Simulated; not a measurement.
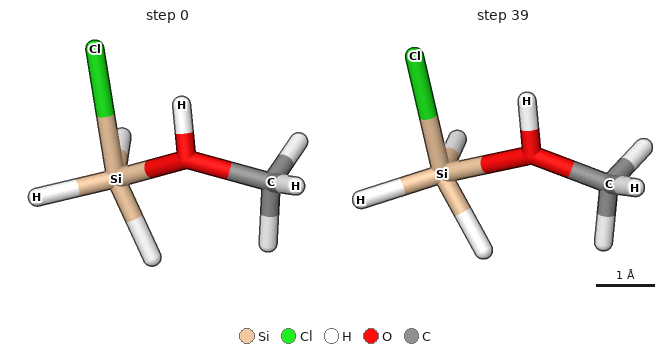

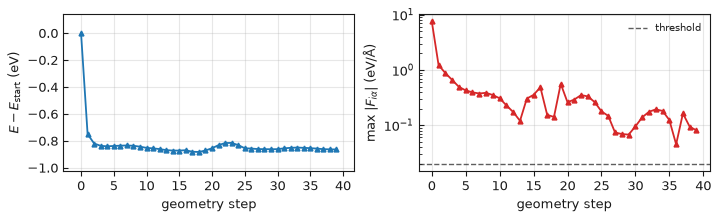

First and last geometry of a saddle-point search of CH₇ClOSi, with the history of the run. The picture is a stick view, seen from a free direction.

Method: RKS BLYP-D4/def2-SVPD.

Input
```yaml
crystal:
  periodic: [false, false, false]
  atoms:
    - {symbol: Si, position_ang: [-0.712748, 1.108681, -0.283381]}
    - {symbol: Cl, position_ang: [1.181735, 1.463783, -1.785296]}
    - {symbol: H, position_ang: [-1.406784, 0.794773, -1.570560]}
    - {symbol: H, position_ang: [-1.656992, 0.511102, 0.783541]}
    - {symbol: H, position_ang: [-0.747434, 2.521815, -0.006367]}
    - {symbol: H, position_ang: [1.244031, 0.084062, -0.495598]}
    - {symbol: O, position_ang: [0.622945, 0.022726, 0.232184]}
    - {symbol: C, position_ang: [0.458993, -1.428168, 0.696300]}
    - {symbol: H, position_ang: [0.269628, -2.032926, -0.229612]}
    - {symbol: H, position_ang: [1.191708, -1.735879, 1.258765]}
    - {symbol: H, position_ang: [-0.567356, -1.388225, 1.299195]}
basis:
  gaussian: {orbitals: def2-SVPD}
hamiltonian: {xc: {name: BLYP}, dispersion: d4}
saddle:
  f_tol: 0.02
  max_steps: 40
  mode_guess:
    - [-0.1173, -0.1811, 0.2645]
    - [0.3822, -0.2913, -0.0454]
    - [0.1494, -0.1479, 0.0961]
    - [-0.2276, -0.0290, 0.1860]
    - [0.1969, -0.1577, 0.0484]
    - [-0.1319, 0.4348, -0.3797]
    - [-0.1534, 0.1067, 0.0089]
    - [-0.0483, 0.0798, -0.0390]
    - [0.0623, 0.0743, -0.0643]
    - [-0.0352, 0.1480, -0.0139]
    - [-0.0771, -0.0365, -0.0617]
```

Launched with:
```bash
dft run in.yaml --threads 4 --pin off --events-out ev --progress --plain --max-ram 9574MiB
```

**Read the history and describe the run.**

The relaxation stopped without meeting its thresholds, so the last structure isn't shown to be converged. It used up its limit of 40 steps. Cl2 moves most after the best rigid fit: 0.30 Å. Largest moves by element: Cl 0.30 Å, H 0.24 Å, Si 0.20 Å, O 0.19 Å, C 0.09 Å. Among the contacts that change: Cl2–H6 1.890 → 2.205 Å, Si1–O7 1.797 → 2.085 Å, C8–H10 0.974 → 1.104 Å, Si1–Cl2 2.444 → 2.332 Å. Among the angles between lasting bonds that change: H4–Si1–O7 91.3° → 78.5°, Cl2–Si1–H3 82.0° → 93.7°, Cl2–Si1–H4 162.6° → 152.3°. Over 39 geometry steps the energy falls by 0.863 eV. The largest force component goes from 7.6 to 0.081 eV/Å. Cost: 2.2 min on 4 threads of Arm Neoverse V2 (shared host).
